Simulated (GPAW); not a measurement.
# Charge redistribution in CdAg

CdAg, cubic, space group Pm3̄m (No. 221); a = 3.384 Å. Plotted is the PBE density from GPAW (a 450 eV cutoff and 7 × 7 × 7 k-points) minus the superposed densities of free spherical atoms, in a plane that holds the shortest Cd–Ag distance. The geometry is the one relaxed with PBE. Red marks more electrons than in the free atoms, blue fewer; grey discs hide the 0.65 Å about each nucleus in or near the plane. Values under −0.055 e/Å³, found near nuclei, share the last colour.

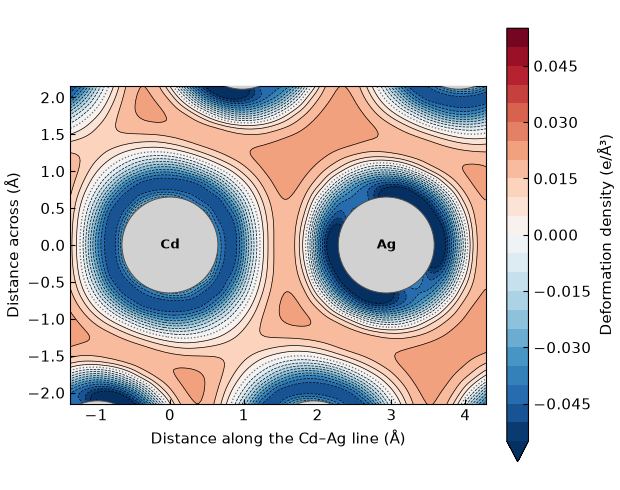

Cd and Ag are 2.93 Å apart, and the deformation density between them is highest about halfway, at 0.021 e/Å³. There is no strong ridge between the nuclei, as is usual for metals, whose bonding electrons are spread over the whole crystal. Counted over the region closer to an atom than to any other, the charges are Ag −0.06 e and Cd +0.06 e (positive where electrons were lost). Whether CdAg takes this structure at room conditions isn't tested here.

Unless a measurement is named, the values are calculated.

Cost of the run (GPAW, SCF and density, PBE, CdAg, 2 atoms, k-mesh 7×7×7, cutoff 450 eV): 23 s of wall time on 1 thread of Intel Xeon at 2.80GHz (Skylake/Cascade Lake), shared host.
